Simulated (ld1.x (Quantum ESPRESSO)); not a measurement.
| Quantity | Value |
| --- | --- |
| Element | Pa |
| Generator | ld1.x (Quantum ESPRESSO) 7.5 |
| Type | norm-conserving Troullier–Martins (Kleinman–Bylander form) |
| Functional | PBEsol |
| Relativity | scalar-relativistic |
| Frozen core | [Rn] |
| Valence charge | 5 |
| Reference configuration | 5f2 6d1 7s2 7p0 |
| Partial waves | 7s (bound): rc 2.70 bohr; 7p (bound, empty): rc 3.75 bohr; 6d (bound): rc 3.95 bohr; 5f (bound): rc 1.20 bohr |
| Local potential | all-electron potential smoothed inside 2.40 bohr (lloc = -2) |
| Core correction | Bessel-smoothed model core inside 0.90 bohr |

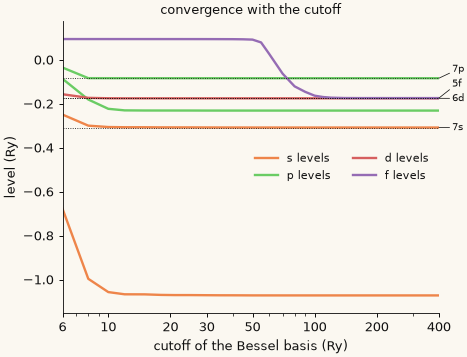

The pseudo-atom Hamiltonian at the reference potential is diagonalised in spherical Bessel functions (20 bohr box) up to the cutoff. Curves: the lowest levels of each channel that holds a bound state. Dotted lines: the all-electron valence levels.

Q: Check the spectrum for spurious states.

A: Ghost states below the valence levels: s at -14.6 eV, p at -3.1 eV. A ghost is a curve that settles on no dotted line: a bound state with no counterpart among the valence levels. In Ry: s -1.07, p -0.23.

Q: From which cutoff on does the ghost show?

A: The lowest s curve lies clearly below the lowest valence level of its channel already at the lowest cutoff, 6 Ry, and ends at -1.07 Ry.

Q: Read the all-electron valence levels.

A: 7s: -0.31 Ry; 7p: -0.08 Ry; 6d: -0.18 Ry; 5f: -0.17 Ry.

The calculation behind this took 4.1 s (wall time) on one thread (processor not recorded).
